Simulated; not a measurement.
# Is the response still linear at 0.3 V/Å? 2H-TiBr2 bilayer, 2H (AA')

The dipole of a slab grows in proportion to a weak field along its normal. Does the weak-field slope carry to a strong field?

Set-up. Plane waves with PAW datasets (the program's set soft_2), PBE-D4; atoms held at their relaxed places, 18 Å of vacuum, dipole correction, cell area 10.20 Å², 18×18 k-points, smearing 0.05 eV. Without field the slab has a gap of 0.70 eV.

```
  run  field (V/Å)  dipole (e·Å)
run 1        −0.05      −0.02964
run 2         0.00       0.00000
run 3         0.05       0.02964
run 4         0.10       0.05931
run 5         0.30             ?
```

Q: Estimate the withheld value from the rows shown.

A least-squares line through the 4 rows shown has slope 0.592980 and intercept 0.000003; no row lies more than 0.00001 e·Å off it. A perfect conductor with that slope would be 180.95 × 0.59298 / 10.20 = 10.52 Å thick. At 0.30 it gives 0.592980 × 0.30 + 0.000003 = 0.17790 e·Å, beyond the rows fitted. Rounding and scatter of the rows alone allow about ±0.00004 e·Å there.

The run itself gives 0.17976 e·Å: a miss of +0.00186 e·Å. That is 1.0 % of the induced dipole, a small departure from the straight line; meanwhile the gap has gone from 0.70 eV to 0.41 eV.

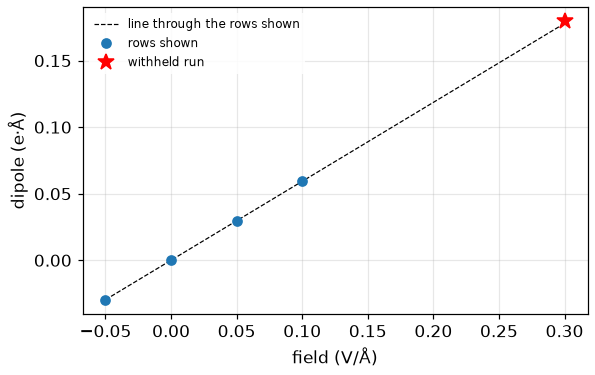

The fit and the withheld run.

Caveats: Ions are held, so this is the electronic response. Of the series that stay linear within 1 %, this collection keeps about one in seven, and it keeps all that bend.

Measured cost of this study's runs, whether or not they are used above (PBE-D4, TiBr2, 6 atoms, cutoff 420 eV), all on 4 threads of Intel Xeon Platinum 8375C at 2.90GHz (Ice Lake), shared host:

| run | k-mesh | runs | wall time |
| --- | --- | --- | --- |
| cell relaxation | 12×12×1 | 1 | 45 s |
| SCF, bands and DOS | 18×18×1 | 2 | 19 to 21 s each |
| SCF and bands | 18×18×1 | 4 | 11 s each |
| relaxation of atoms | 12×12×1 | 2 | 8.8 s each |

[Logs are printed without paths, hosts, clocks, repeated set-up lines and the standing remarks that a program may print on its own settings, such as how far it seeks lower states.]
